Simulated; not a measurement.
In doubt: masses and optical values from hybrid runs of this build are listed as unsure (in some of the runs), which bears on the screening that GW takes from such a start.

Consider PbO (honeycomb monolayer).

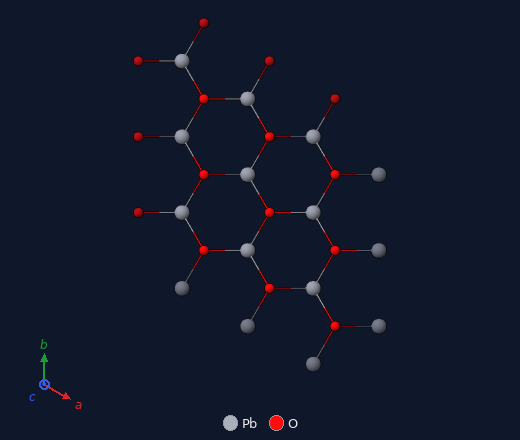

The structure (lead light grey, oxygen red). 3×3×1 cells are drawn. Some periodic images of atoms are drawn too.

The cell holds 2 atoms: 1 Pb and 1 O. Cell: a = 3.617 Å, b = 3.617 Å, c = 25.000 Å, α = 90.0°, β = 90.0°, γ = 120.0°. Vacuum lies along c.

```xyz
2
Lattice="3.6169 0.0000 0.0000 -1.8084 3.1323 0.0000 0.0000 0.0000 25.0000" Properties=species:S:1:pos:R:3
Pb    0.0000    2.0882   12.0406
O     1.8084    1.0441   12.9594
```

The structure was relaxed with PBE. The runs that relaxed it are not among those shown. Spin-orbit coupling is left out unless a run names it. PAW set soft_2, made with PBE.

Gaps computed with an electronic-structure code without a self-energy: HSE06 2.65 eV, r2SCAN 2.15 eV and PBE0 3.34 eV.

Question: What gap should G0W0 on HSE06 give (6×6×1 mesh, 175 empty bands, screening to 42 eV, default PAW files)?

About 3.56 eV: on its mesh the run moves the gap from 2.65 eV by +0.91 eV. A band edge moves to another state on the way. Among the scalar-relativistic levels given, PBE0 is nearest (−0.22 eV). Bands and cutoff are finite, so the gap is not at the basis limit. The miss can reach some tenths of an eV and take either sign; the mesh is an error of its own. The mesh in the plane is coarse for a sheet; gap and any exciton binding can still move on denser ones. The many-body steps are scalar-relativistic: spin-orbit coupling is not in them.

Wall times in the study that this comes from, which may hold more runs than are used here (PbO, 2 atoms), all on 4 threads of Arm Neoverse V1, shared host:

| run | level | k-mesh | cutoff | empty bands | screening cutoff | frequencies | wall time |
| --- | --- | --- | --- | --- | --- | --- | --- |
| SCF and bands | HSE06 | 6×6×1 | 420 eV | – | – | – | 61 s |
| SCF and bands | r2SCAN | 9×9×1 | 500 eV | – | – | – | 6.4 s |
| G0W0 | HSE06 | 6×6×1 | 420 eV | 175 | 42 eV | contour deformation | 2.7 min |
| SCF and bands | PBE0 | 6×6×1 | 420 eV | – | – | – | 58 s |

[Paths, hosts, dates, memory and timing lines, banners, echoed tables and standing remarks are left out of the program output.]

[Logs are printed without paths, hosts, clocks, repeated set-up lines and the standing remarks that a program may print on its own settings, such as how far it seeks lower states.]

[Runs of the session that timed out or met a known fault of the program may be left out.]

[Cells called generated may have been cut or substituted from an entry of the Crystallography Open Database or the Materials Project.]

[Hosts, paths, dates, database ids (printed as entryN), source tags and the programs' standing remarks are cut or masked in the printed files.]
